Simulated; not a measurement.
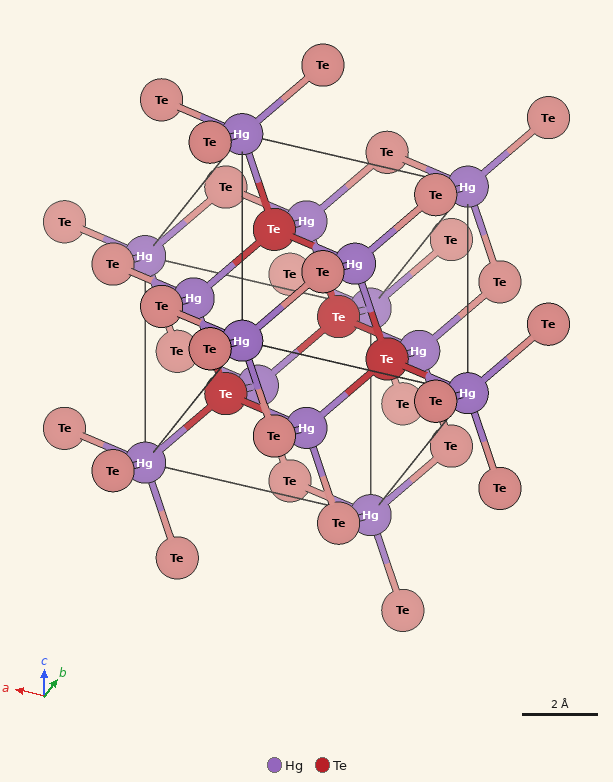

The input geometry (ball-and-stick view of the cell 4 times as large as that of the calculation, set on its symmetry axes, seen at an oblique angle; neighbours outside the cell are drawn fainter).

## Single-point calculation, with input and output: HgTe

HgTe (F-43m, 2 atoms in the cell), set up with DFT, PBE, plane waves, PAW.

The structure was built on a prototype by a generator. The geometry comes from this level: r2SCAN.

### Input
```yaml
crystal:
  lattice:
    - [0.0, 3.2891578878, 3.2891578878]
    - [3.2891578878, 0.0, 3.2891578878]
    - [3.2891578878, 3.2891578878, 0.0]
  atoms:
    - { symbol: Hg, position: [0.0, 0.0, 0.0] }
    - { symbol: Te, position: [0.25, 0.25, 0.25] }
kpoints:
  mp_grid: { grid: [4, 4, 4] }
hamiltonian:
  xc: pbe
scf:
  occupations: { method: fermi_dirac, width: 0.02 }
  n_extra_bands: 4
  mixing: { beta: 1.9 }
  max_iter: 91
output:
  forces: true
  stress: true
  eigenvalues: true
```

Run as:
```bash
dft run input.yaml --threads 4 --pin off --max-ram 3686MiB --backend cpu --events-out ev --progress --plain --runs-dir out
```

### What the program printed
```
Error: invalid value for `scf.mixing.beta`: must be finite and in (0, 1]; got 1.9
```

### Outcome

- outcome: refused by the program
- space group (tolerance 0.01 Å): F-43m (216)
- hardware: 4 CPU threads, shared host

Some settings of this run were drawn to be unusual or wrong. The program refused the input: “invalid value for `scf.mixing.beta`: must be finite and in (0, 1]; got 1.9”

Run time: the run behind this (2 atoms in its input) lasted 0.05 s of wall time on 4 threads (processor not recorded). The program was a development build.
